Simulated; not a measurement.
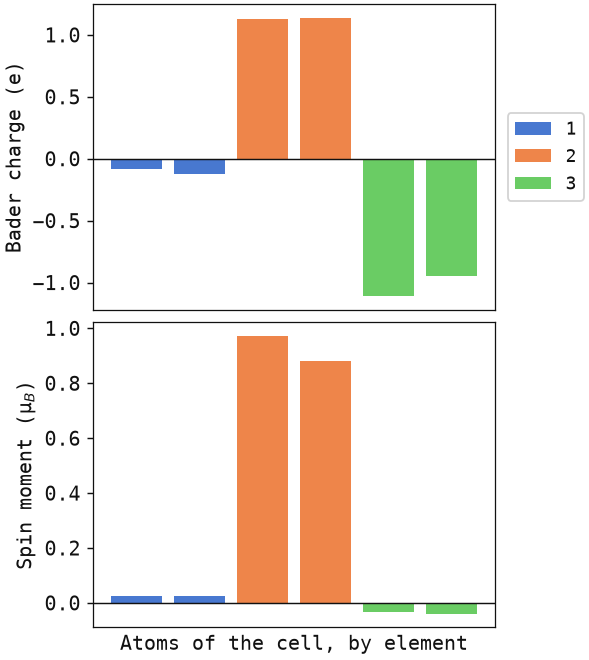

Bader charges of the atoms (positive: electrons lost), with their spin moments below.

The material is CeSiRu, space group P1, 6 atoms in the cell.

Computed with an electronic-structure code: DFT with PBE, PAW plane waves, spin-polarised, 4×4×3 k mesh, 420 eV cutoff.

Which number is which element?

1 is Si; 2 is Ce; 3 is Ru. The Bader charges are Ce +1.13 e, Si −0.10 e and Ru from −1.11 to −0.95 e.

The run may have settled in a state above the lowest, so this need not be the ground state.

Timing: the run behind this (6 atoms in its input) took 3.4 min on one thread (processor not recorded). The program was a development build.
